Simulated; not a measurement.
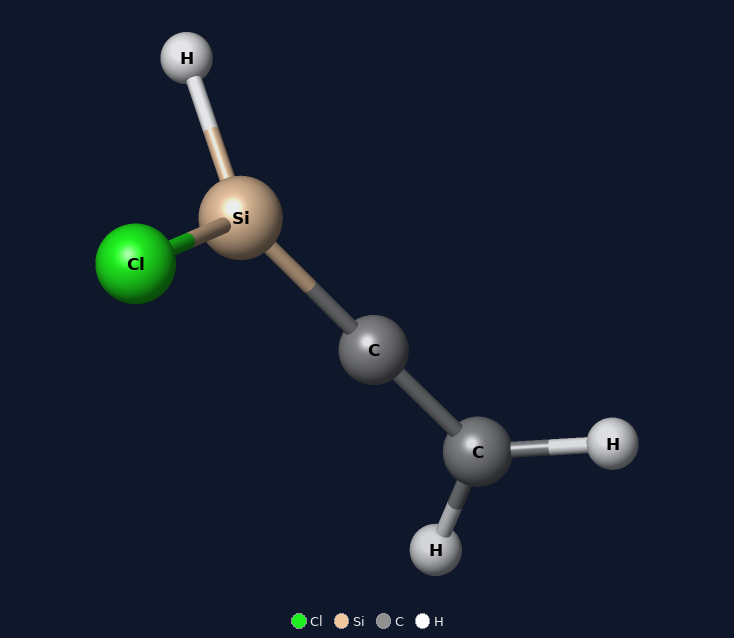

The geometry was computed by an optimisation with PBE0-D4/def2-TZVP. No frequency run is at hand to confirm it as a minimum. Properties computed with RKS PBE0-D4/def2-TZVPP.

Predict the main results.

The species is C₂H₃ClSi.
- HOMO energy (Kohn–Sham orbital): −6.27 eV
- LUMO energy (Kohn–Sham orbital): −1.24 eV
- HOMO–LUMO gap: 5.03 eV
- dispersion correction: −13.2 kJ/mol

Timing: the PBE0-D4/def2-TZVPP run behind this (7 atoms in its input) needed 2.2 s of wall time on 2 threads of AMD EPYC 7B13. The host was shared, so the time is rough. The program was a development build.
